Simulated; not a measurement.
**C2H5AlBr: rigid scan of one bond length**

How does the energy of C2H5AlBr change as one bond is stretched? The task is a rigid scan of one bond length, for C2H5AlBr. SMILES: [CH2][Al]([CH3])[Br].

All numbers are computed with an electronic-structure code, driven from Python. Level of theory: CAM-B3LYP/def2-SVP.

**1. Starting point**

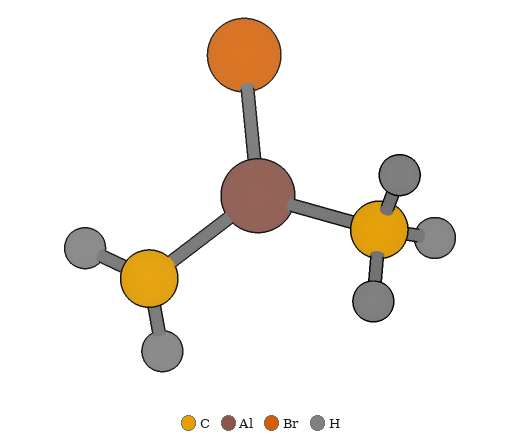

The starting structure, viewed from a chosen angle; carbon amber, aluminium brown, bromine orange, hydrogen grey.

The script holds or builds the structure itself.

**2. The script**

Input file c2h5albr.py:

```python
"""Potential curve of C2H5AlBr along one bond."""

import logging
import sys
import warnings

import dft as az
from ase import Atoms
import numpy as np

logging.basicConfig(stream=sys.stdout, format="%(levelname)s %(message)s")
log = logging.getLogger("run")
log.setLevel(logging.INFO)

warnings.simplefilter("ignore", az.DeckWarning)

atoms = Atoms(["C", "Al", "C", "Br", "H", "H", "H", "H", "H"], positions=[
    [0.0739, 1.7611, -0.7705],
    [-0.263, -0.1516, -0.5367],
    [0.5063, -1.0782, 1.0182],
    [-1.4818, -1.3568, -2.1086],
    [-0.4946, 2.1339, -1.7196],
    [-0.3826, 2.3663, 0.0927],
    [-0.2419, -1.5307, 1.6464],
    [1.2651, -1.8581, 0.6714],
    [1.1071, -0.3321, 1.6896],
])
geometry = az.Crystal.molecule_from_ase(atoms)

symbols = [site.symbol for site in geometry.cartesian_sites]
start = np.array([site.position_ang for site in geometry.cartesian_sites])
axis = (start[0] - start[1]) / np.linalg.norm(start[0] - start[1])
moving = [0, 4, 5]
lengths, energies = [1.721, 1.8, 1.878, 1.956, 2.034, 2.113, 2.191, 2.308], []
for length in lengths:
    xyz = start.copy()
    xyz[moving] += (length - np.linalg.norm(start[0] - start[1])) * axis
    point = az.Crystal.molecule()
    for symbol, place in zip(symbols, xyz):
        point = point.atom(symbol, place.tolist())
    job = (
        point.calculation()
        .basis(gaussian="def2-SVP")
        .functional("CAM-B3LYP")
        .spin("collinear", total=1)
    )
    data = job.run(threads=1).report
    energies.append(data["free_energy_ev"])
    log.info(f"r = {length:6.3f} A  E = {energies[-1]:.5f} eV  <S^2> = {abs(data['mean_field']['state']['spin_squared']):.3f}")

# quartic fit about the minimum
fit = np.polynomial.Polynomial.fit(lengths, np.array(energies) - min(energies), 4).convert()
roots = [r.real for r in fit.deriv().roots() if abs(r.imag) < 1e-9 and fit.deriv(2)(r.real) > 0]
r_e = min(roots, key=lambda r: abs(r - lengths[int(np.argmin(energies))]))
log.info(f"minimum of the fit at {r_e:.4f} A, force constant {fit.deriv(2)(r_e):.2f} eV/A^2")
```

**3. Running it**

Run with:

```bash
$ python c2h5albr.py
```

Standard output:

```text
INFO r =  1.721 A  E = -78788.16565 eV  <S^2> = 0.754
INFO r =  1.800 A  E = -78788.49312 eV  <S^2> = 0.754
INFO r =  1.878 A  E = -78788.64459 eV  <S^2> = 0.754
INFO r =  1.956 A  E = -78788.67216 eV  <S^2> = 0.754
INFO r =  2.034 A  E = -78788.61049 eV  <S^2> = 0.754
INFO r =  2.113 A  E = -78788.48331 eV  <S^2> = 0.754
INFO r =  2.191 A  E = -78788.31305 eV  <S^2> = 0.754
INFO r =  2.308 A  E = -78788.00437 eV  <S^2> = 0.754
INFO minimum of the fit at 1.9370 A, force constant 16.01 eV/A^2
```

Run time: 64 s. Hardware: 1 thread of Arm Neoverse V2, shared host; peak memory 0.43 GiB.

**4. Run by run**

From the records of these 8 runs:

```csv
run,distance (Å),energy from run 4 (eV),<S²>,SCF cycles,CPU time (s)
1,1.72,0.5065,0.75,21,8.2
2,1.80,0.1790,0.75,20,7.9
3,1.88,0.0276,0.75,20,7.8
4,1.96,0.0000,0.75,21,8
5,2.03,0.0617,0.75,21,8
6,2.11,0.1888,0.75,21,8
7,2.19,0.3591,0.75,22,8
8,2.31,0.6678,0.75,22,8
```

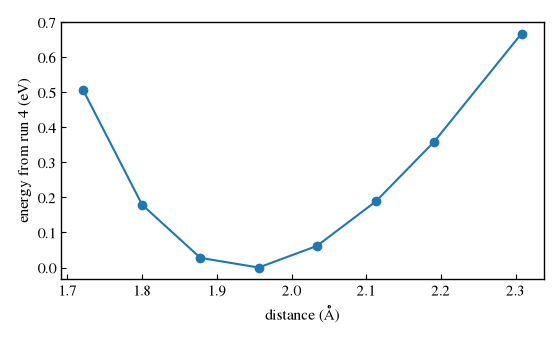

Energy against distance; lines join the points.

**5. Results**

| quantity | value |
| --- | --- |
| bond length at the fit's minimum | 1.9370 Å |
| runs compared | 8 |
| range of energy | 0.668 eV |
| lowest point, distance (Å) | 1.96 |

In words: The lowest point, at 1.96, lies inside the range. The ends stand 0.507 and 0.668 eV above it. The distance scanned is the script's pair 1, 0. Caveats:
- The rest of the molecule is held rigid at a force-field or estimated start geometry, and the basis set is modest; single-reference methods fail as a bond breaks.
- The species is open-shell (spin multiplicity 2).
